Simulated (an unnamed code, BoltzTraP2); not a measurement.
# NaCuBr2 (invented, CuAu-ordered zincblende type): deformation potentials from strained cells

Wanted: volume and shear deformation potentials of NaCuBr2 (invented, CuAu-ordered zincblende type), with elastic constants from the same runs. The cell was relaxed beforehand at this level; its volume lies 2.3 % under that of the starting entry.

Method: DFT PBE, scalar-relativistic, plane waves, PAW, in the unnamed code.

### Step 1. The structure

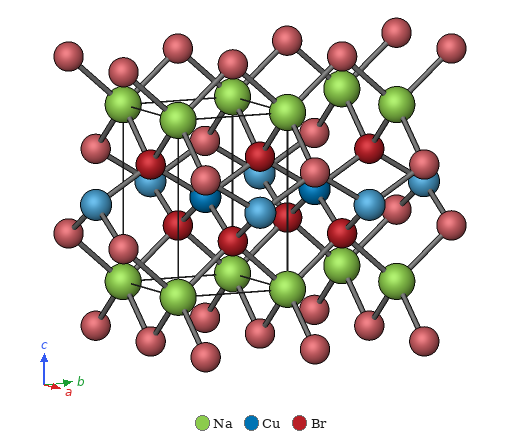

The starting structure, seen from a free direction (sodium green, copper blue, bromine red). 1×2×1 cells are drawn. Some periodic images of atoms are drawn too.

As a file:

```cif
data_structure
_symmetry_space_group_name_H-M 'P 1'
_symmetry_Int_Tables_number 1
_cell_length_a 4.2966
_cell_length_b 4.2966
_cell_length_c 6.2775
_cell_angle_alpha 90.000
_cell_angle_beta 90.000
_cell_angle_gamma 90.000
_cell_volume 115.89
loop_
_atom_site_label
_atom_site_type_symbol
_atom_site_fract_x
_atom_site_fract_y
_atom_site_fract_z
_atom_site_occupancy
Na1 Na 0.00000 0.00000 0.00000 1
Cu2 Cu 0.50000 0.50000 0.50000 1
Br3 Br 0.00000 0.50000 0.29442 1
Br4 Br 0.50000 0.00000 0.70558 1
```

### Step 2. Tighter thresholds

The runs that follow take small differences, which need a base closer to rest than an ordinary relaxation gives.

File input.yaml:

```yaml
crystal:
  lattice:
    - [4.2966421169, 0.0, 0.0]
    - [0.0, 4.2966421169, 0.0]
    - [0.0, 0.0, 6.2775006138]
  atoms:
    - { symbol: Na, position: [0.0, 0.0, 0.0] }
    - { symbol: Cu, position: [0.5, 0.5, 0.5] }
    - { symbol: Br, position: [0.0, 0.5, 0.2944234962] }
    - { symbol: Br, position: [0.5, 0.0, 0.7055765038] }
kpoints:
  mp_grid: { grid: [6, 6, 6] }
hamiltonian:
  xc: pbe
scf:
  occupations: { method: fixed }
output:
  forces: true
  stress: true
  eigenvalues: true
relax:
  adjacent_minimum: "off"
  f_tol: 0.001
  max_steps: 60
  cell: { stress_tol: 0.01 }
```

Run with:

```sh
$ dft run input.yaml --threads 2 --pin off --max-ram 5120MiB --backend cpu --events-out ev --progress --plain --runs-dir out
```

Numbers of over 12 decimals in the logs are rounded to 6 here.

What it wrote:

```text
Engine: dft, aarch64-unknown-linux-gnu
Pseudopotentials: kind: paw
Pseudopotential: Na, paw, valence charge 9, recommended cutoff 420 eV (normal), Na.paw
Pseudopotential: Cu, paw, valence charge 19, recommended cutoff 420 eV (normal), Cu.paw
Pseudopotential: Br, paw, valence charge 7, recommended cutoff 420 eV (normal), Br.paw
Functional definition: PBE
  parameter kappa = 0.804
[...]
F+E_penalty+E_count = -13681.39979258 eV   max|allowed force component| = 3.423e-4 eV/Å   (the final SCF, on the basis selected at the relaxed cell)
  cell:  # Å, volume = 115.8740 Å³
    - [4.296548, 0.0, 0]
    - [0.0, 4.296548, 0.0]
    - [0, 0.0, 6.276918]
  atoms:
    - { symbol: Na, position: [0, 0.0, 0.0] }
    - { symbol: Cu, position: [0.5, 0.5, 0.500000] }
    - { symbol: Br, position: [0, 0.5, 0.294346] }
    - { symbol: Br, position: [0.5, 0.0, 0.705654] }
[key lines of the parts left out:]
SCF converged after 7 iterations
Free energy (F): -13681.399793 eV
Fermi energy:    3.563983 eV
P = ⅓ Tr σ = -0.0007 GPa (-0.007 kbar)
```

Run time: 17 s. Hardware: 2 threads of Arm Neoverse V2, shared host; peak memory 0.41 GiB; 34 s of CPU time.

Little changed from the start: no atom moved by 0.005 Å and no cell edge by 0.1 %.

Numbers from this step:

```
free energy                         : -13681.3998 eV
pressure                            : -7.13e-4 GPa
energy per atom                     : -3420.3499 eV
volume per atom                     : 28.97 Å³
VBM k                               : 0, 0, 0
CBM k                               : 0, 0, 0
gap on the ground-state mesh        : 1.272 eV
direct gap on the ground-state mesh : 1.272 eV
```

### Step 3. Curvature at the band edges

Central differences along 13 directions give the curvature at each extremum. Two step lengths are used, which the caption names.

File input.yaml:

```yaml
crystal:
  lattice:
    - [4.2965483285, 0.0, 0.0]
    - [0.0, 4.2965483285, 0.0]
    - [0.0, 0.0, 6.2769176104]
  atoms:
    - { symbol: Na, position: [0.0, 0.0, 0.0] }
    - { symbol: Cu, position: [0.5, 0.5, 0.5] }
    - { symbol: Br, position: [0.0, 0.5, 0.2943461233] }
    - { symbol: Br, position: [0.5, 0.0, 0.7056538767] }
kpoints:
  mp_grid: { grid: [6, 6, 6] }
hamiltonian:
  xc: pbe
scf:
  occupations: { method: gaussian, width: 0.01 }
  n_extra_bands: 10
output:
  eigenvalues: true
  eigenstates:
    kpoints:
      - [0.0, 0.0, 0.0]
      - [0.005470535, 0.0, 0.0]
      - [0.0, 0.005470535, 0.0]
      - [0.0, 0.0, 0.00799202]
      - [0.003868253, 0.003868253, 0.0]
      - [0.003868253, -0.003868253, 0.0]
      - [0.003868253, 0.0, 0.005651211]
      - [0.003868253, 0.0, -0.005651211]
      [... 151 more points cut here ...]
checkpoint:
  read: start.run
  write: ck
  compress: false
  write_wavefunctions: false
  write_every: 100000
```

What it wrote:

```text
Warning: checkpoint.read: basis.xc_grid differs: saved 2, current 1 (points along each axis for each point of the dense box; where the key is left out runs that use forces, runs that use the stress, dielectric runs by a finite field, finite-displacement phonons, runs of phonons.displacement_patterns under a GGA or a meta-GGA, phonons by method: dfpt, dielectric runs by the response, runs on support functions, runs on [...]
[...]
--- Band table (eV; the first three rows and the last of 40) ---
  k-point 0: bands = [... 17 lower, 2.7716, 3.5617, 3.5640, 3.5640, 4.8360, 7.1053, 8.2970, 10.7346, ... 6 higher]
  k-point 1: bands = [... 17 lower, 2.7686, 3.4835, 3.5571, 3.5571, 5.1449, 7.1610, 8.3430, 10.4968, ... 6 higher]
  k-point 2: bands = [... 17 lower, 2.7625, 3.3890, 3.5434, 3.5434, 5.8199, 7.1618, 8.5204, 9.7701, ... 6 higher]
  k-point 39: bands = [... 17 lower, 2.6735, 2.6780, 2.9637, 3.0779, 8.5568, 8.5568, 8.9614, 9.9462, ... 6 higher]
[key lines of the parts left out:]
SCF converged after 3 iterations
Free energy (F): -13681.399963 eV
Fermi energy:    4.200040 eV
```

Elapsed: 26 s, on 2 threads; peak memory 0.52 GiB; 52 s of CPU time.

This step gave:

| Item | Value |
| --- | --- |
| free energy | -13681.4000 eV |
| energy per atom | -3420.3500 eV |
| gap | 1.272 eV |
| least direct gap at the extrema | 1.272 eV |

Principal masses from central differences at 0.008 and 0.03 1/Å; none where several bands meet, where no mass tensor could be fitted or where the gap at the point is too small for a parabola. Band extrema:

```csv
band,point,k1,k2,k3,valleys in the zone,degeneracy,E - E_VBM (eV),direct gap there (eV),m1 (m_e),m2 (m_e),m3 (m_e),DOS mass of one valley (m_e),conductivity mass (m_e),non-parabolicity (1/eV)
conduction,Γ,0,0,0,1,1,1.272,1.272,0.286,0.286,0.306,0.293,0.293,-
valence,Γ,0,0,0,1,2,0,1.272,-,-,-,-,-,-
valence,R,0,-0.5,-0.5,2,1,-0.1045,2.848,-,-,-,-,-,-
```

The refined gap is 1.272 eV, within a few meV of the value on the ground-state mesh.

### Step 4. Strained cell: uniform, +0.5 %

Uniform scaling of the cell gives the volume potentials and the stiffness against it.

The cell differs from the one that the last finished run ended in (a 4.297 → 4.318 Å, b 4.297 → 4.318 Å, c 6.277 → 6.308 Å).

File input.yaml:

```yaml
crystal:
  lattice:
    - [4.3180310702, 0.0, 0.0]
    - [0.0, 4.3180310702, 0.0]
    - [0.0, 0.0, 6.3083021984]
  atoms:
    - { symbol: Na, position: [0.0, 0.0, 0.0] }
    - { symbol: Cu, position: [0.5, 0.5, 0.5] }
    - { symbol: Br, position: [0.0, 0.5, 0.2943461233] }
    - { symbol: Br, position: [0.5, 0.0, 0.7056538767] }
kpoints:
  mp_grid: { grid: [6, 6, 4] }
hamiltonian:
  xc: pbe
scf:
  occupations: { method: gaussian, width: 0.01 }
  n_extra_bands: 8
output:
  forces: true
  stress: true
  eigenvalues: true
  eigenstates: { kpoints: [[0.0, 0.0, 0.0], [0.0, 0.0, 0.0]] }
  write_potential: true
  volumetric_format: npy
relax:
  adjacent_minimum: "off"
  f_tol: 0.002
  max_steps: 30
```

What it wrote:

```text
[...]
k-point 29: bands = [... 17 lower, 2.5753, 2.5783, 2.8652, 2.9706, 8.4280, 8.4280, 8.7825, 9.7923, ... 4 higher]
--- Relaxed structure (3 steps of the walk, 3 accepted, 0 SCFs on fresh bases) ---
  F+E_penalty+E_count = -13681.39785648 eV   max|allowed force component| = 1.947e-6 eV/Å
  atoms:
    - { symbol: Na, position: [0, 0.0, 0.0] }
    - { symbol: Cu, position: [0.5, 0.5, 0.5] }
    - { symbol: Br, position: [0, 0.5, 0.295134] }
    - { symbol: Br, position: [0.5, 0.0, 0.704866] }
[key lines of the parts left out:]
SCF converged after 5 iterations
Free energy (F): -13681.397856 eV
Fermi energy:    4.065244 eV
P = ⅓ Tr σ = -0.3490 GPa (-3.490 kbar)
```

Elapsed: 13 s, on 2 threads; peak memory 0.4 GiB; 26 s of CPU time.

Hardly anything moved in the relaxation; the energy changed by under 0.2 meV an atom.

From the run's Fermi level; bands 1 to 21 are filled. Levels at the listed points:

```csv
k1,k2,k3,band 19 (eV),band 20 (eV),band 21 (eV),band 22 (eV),band 23 (eV),band 24 (eV)
0,0,0,-0.6244,-0.6234,-0.6234,0.6234,2.929,4.073
0,0,0,-0.6244,-0.6234,-0.6234,0.6234,2.929,4.073
```

The pressure is -0.35 GPa.

### Step 5. Strained cell: uniform, -0.5 %

The same strain reversed: the difference of the two runs gives the linear term.

The cell differs from the one that the last finished run ended in (a 4.318 → 4.275 Å, b 4.318 → 4.275 Å, c 6.308 → 6.246 Å).

input.yaml: that of step 4 with these lines changed.

```diff
@@ -2,5 +2,5 @@
   lattice:
-    - [4.3180310702, 0.0, 0.0]
-    - [0.0, 4.3180310702, 0.0]
-    - [0.0, 0.0, 6.3083021984]
+    - [4.2750655869, 0.0, 0.0]
+    - [0.0, 4.2750655869, 0.0]
+    - [0.0, 0.0, 6.2455330223]
   atoms:
```

What it wrote:

```text
[...]
Crystal: 4 atoms, lattice volume = 114.145 Å³
Basis set: ecut = 420 eV, 2237 PW (Γ), exchange–correlation on 60×60×90 points (8 copies of the dense FFT grid, shifted against one another)
Bands: 29, of which v1, the nominal top of the filled ones, is band 21 counted from 1 (20 counted from 0)
Symmetry: 8 space group operations
[...]
k-point 29: bands = [... 17 lower, 2.7735, 2.7797, 3.0639, 3.1873, 8.6872, 8.6872, 9.1426, 10.1028, ... 4 higher]
--- Relaxed structure (3 steps of the walk, 3 accepted, 0 SCFs on fresh bases) ---
  F+E_penalty+E_count = -13681.39779425 eV   max|allowed force component| = 6.387e-7 eV/Å
  atoms:
    - { symbol: Na, position: [0, 0.0, 0.0] }
    - { symbol: Cu, position: [0.5, 0.5, 0.5] }
    - { symbol: Br, position: [0, 0.5, 0.293535] }
    - { symbol: Br, position: [0.5, 0.0, 0.706465] }
[key lines of the parts left out:]
SCF converged after 5 iterations
Free energy (F): -13681.397794 eV
Fermi energy:    4.337560 eV
P = ⅓ Tr σ = 0.3742 GPa (3.742 kbar)
```

Run time: 13 s. Hardware: 2 threads; peak memory 0.39 GiB.

The steps of the relaxation:

```csv
step,energy less that of the first step (eV),largest force component (eV/Å)
1,0.0000,0.0249
2,-0.0001,0.0043
3,-0.0001,0.0000
```

The run keeps the 8 symmetry operations that it works with, so distortions that break them were not tested.

Final coordinates:

```xyz
4
Lattice="4.2751 0.0000 0.0000 0.0000 4.2751 0.0000 0.0000 0.0000 6.2455" Properties=species:S:1:pos:R:3 pbc="T T T"
Na    0.0000    0.0000    0.0000
Cu    2.1375    2.1375    3.1228
Br    0.0000    2.1375    1.8333
Br    2.1375    0.0000    4.4122
```

From the run's Fermi level; bands 1 to 21 are filled. Levels at the listed points:

```csv
k1,k2,k3,band 19 (eV),band 20 (eV),band 21 (eV),band 22 (eV),band 23 (eV),band 24 (eV)
0,0,0,-0.6528,-0.6489,-0.6489,0.6488,2.881,4.12
0,0,0,-0.6528,-0.6489,-0.6489,0.6488,2.881,4.12
```

The pressure is 0.37 GPa.

From the first step to the last the energy fell by 0.000 eV, and the largest move was 0.005 Å (Br3 and 1 other atom alike).

### Step 6. Strained cell: along x, +0.5 %

A stretch along x gives the potentials and stresses for that axis.

The cell differs from the one that the last finished run ended in (a 4.275 → 4.318 Å, b 4.275 → 4.297 Å, c 6.246 → 6.277 Å).

input.yaml: that of step 5 with these lines changed.

```diff
@@ -2,5 +2,5 @@
   lattice:
-    - [4.2750655869, 0.0, 0.0]
-    - [0.0, 4.2750655869, 0.0]
-    - [0.0, 0.0, 6.2455330223]
+    - [4.3180310702, 0.0, 0.0]
+    - [0.0, 4.2965483285, 0.0]
+    - [0.0, 0.0, 6.2769176104]
   atoms:
```

What it wrote:

```text
[...]
Crystal: 4 atoms, lattice volume = 116.453 Å³
Basis set: ecut = 420 eV, 2253 PW (Γ), exchange–correlation on 60×60×90 points (8 copies of the dense FFT grid, shifted against one another)
Bands: 29, of which v1, the nominal top of the filled ones, is band 21 counted from 1 (20 counted from 0)
Symmetry: 4 space group operations
[...]
k-point 47: bands = [... 17 lower, 2.6403, 2.6421, 2.9305, 3.0409, 8.5150, 8.5213, 8.9055, 9.8981, ... 4 higher]
--- Relaxed structure (4 steps of the walk, 4 accepted, 0 SCFs on fresh bases) ---
  F+E_penalty+E_count = -13681.39943178 eV   max|allowed force component| = 1.835e-4 eV/Å
  atoms:
    - { symbol: Na, position: [0, 0, -0.000445552] }
    - { symbol: Cu, position: [0.5, 0.500000, 0.499530] }
    - { symbol: Br, position: [0, 0.500000, 0.295115] }
    - { symbol: Br, position: [0.5, 0, 0.705801] }
[key lines of the parts left out:]
SCF converged after 5 iterations
Free energy (F): -13681.399432 eV
Fermi energy:    4.154532 eV
P = ⅓ Tr σ = -0.1182 GPa (-1.182 kbar)
```

The job ended after 26 s (2 threads; peak memory 0.43 GiB).

Hardly anything moved in the relaxation; the energy changed by under 0.2 meV an atom.

From the run's Fermi level; bands 1 to 21 are filled. Levels at the listed points:

```csv
k1,k2,k3,band 19 (eV),band 20 (eV),band 21 (eV),band 22 (eV),band 23 (eV),band 24 (eV)
0,0,0,-0.6381,-0.6342,-0.631,0.631,2.911,4.08
0,0,0,-0.6381,-0.6342,-0.631,0.631,2.911,4.08
```

### Step 7. Strained cell: along x, -0.5 %

The same strain reversed: the difference of the two runs gives the linear term.

The cell differs from the one that the last finished run ended in (a 4.318 → 4.275 Å).

input.yaml: that of step 6 with these lines changed.

```diff
@@ -2,3 +2,3 @@
   lattice:
-    - [4.3180310702, 0.0, 0.0]
+    - [4.2750655869, 0.0, 0.0]
     - [0.0, 4.2965483285, 0.0]
```

What it wrote:

```text
[...]
Crystal: 4 atoms, lattice volume = 115.295 Å³
Basis set: ecut = 420 eV, 2237 PW (Γ), exchange–correlation on 60×60×90 points (8 copies of the dense FFT grid, shifted against one another)
Bands: 29, of which v1, the nominal top of the filled ones, is band 21 counted from 1 (20 counted from 0)
Symmetry: 4 space group operations
[...]
k-point 47: bands = [... 17 lower, 2.7119, 2.7146, 2.9974, 3.1153, 8.5918, 8.5976, 9.0156, 9.9954, ... 4 higher]
--- Relaxed structure (4 steps of the walk, 4 accepted, 0 SCFs on fresh bases) ---
  F+E_penalty+E_count = -13681.39942816 eV   max|allowed force component| = 1.234e-4 eV/Å
  atoms:
    - { symbol: Na, position: [0, 0, 0.000452484] }
    - { symbol: Cu, position: [0.500000, 0.5, 0.500507] }
    - { symbol: Br, position: [0, 0.5, 0.293523] }
    - { symbol: Br, position: [0.500000, 0, 0.705517] }
[key lines of the parts left out:]
SCF converged after 6 iterations
Free energy (F): -13681.399428 eV
Fermi energy:    4.249029 eV
P = ⅓ Tr σ = 0.1191 GPa (1.191 kbar)
```

Wall time 26 s (2 threads); peak memory 0.43 GiB.

Relaxation path:

```csv
step,energy less that of the first step (eV),largest force component (eV/Å)
1,0.0000,0.0208
2,-0.0001,0.0084
3,-0.0001,0.0053
4,-0.0001,0.0001
```

The run keeps the 4 symmetry operations that it works with, so distortions that break them were not tested.

Final coordinates:

```xyz
4
Lattice="4.2751 0.0000 0.0000 0.0000 4.2965 0.0000 0.0000 0.0000 6.2769" Properties=species:S:1:pos:R:3 pbc="T T T"
Na    0.0000    0.0000    0.0028
Cu    2.1375    2.1483    3.1416
Br    0.0000    2.1483    1.8424
Br    2.1375    0.0000    4.4285
```

From the run's Fermi level; bands 1 to 21 are filled. Levels at the listed points:

```csv
k1,k2,k3,band 19 (eV),band 20 (eV),band 21 (eV),band 22 (eV),band 23 (eV),band 24 (eV)
0,0,0,-0.6461,-0.6441,-0.6372,0.6372,2.895,4.112
0,0,0,-0.6461,-0.6441,-0.6372,0.6372,2.895,4.112
```

From the first step to the last the energy fell by 0.000 eV, and the largest move was 0.005 Å (Br3).

(Continued in part 2 of 2.)

[Launcher and loader lines and one remark on files are left out of these logs.]

[Logs are printed without paths, hosts, clocks, repeated set-up lines and the standing remarks that a program may print on its own settings, such as how far it seeks lower states.]

[Hosts, paths, dates, database ids (printed as entryN), source tags and the programs' standing remarks are cut or masked in the printed files.]
